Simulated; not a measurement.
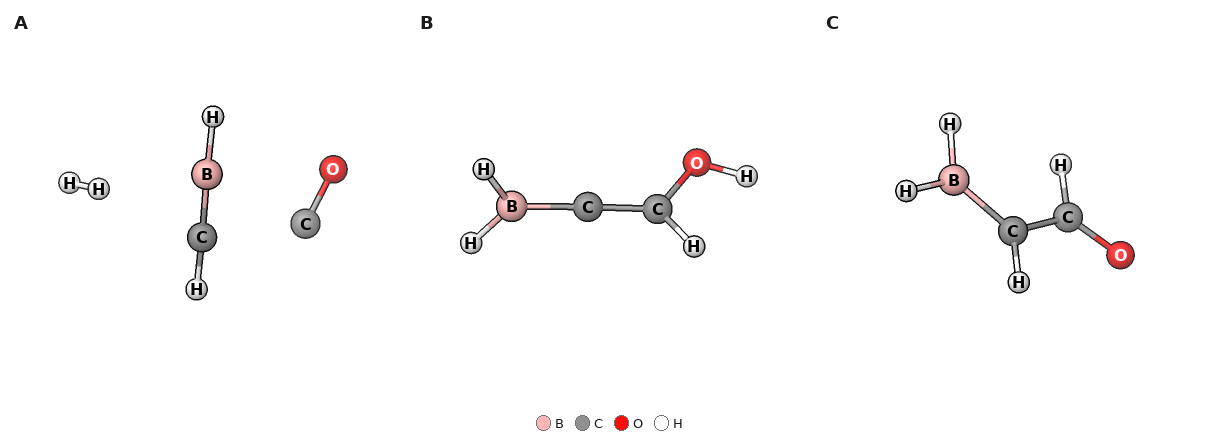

3 stationary structures of one formula. Charge −1, singlet. Geometries: PBE0-D4/def2-TZVPD. Electronic energies: PBE0-D4/def2-TZVPD, without zero-point energy. No frequency run is at hand to confirm each as a minimum. Each is one conformer, not always the lowest.

> Which structure is the most stable?

C is lowest (Cs); B lies 41.4 kcal/mol above it (Cs), A lies 90.4 kcal/mol above it (C1).

Cost: 3 timed runs behind this (inputs of 8 atoms) needed 27 s to 5 min of wall time each, on 2 threads of Arm Neoverse V1. The hosts were shared, so the times are rough. The program was a development build.
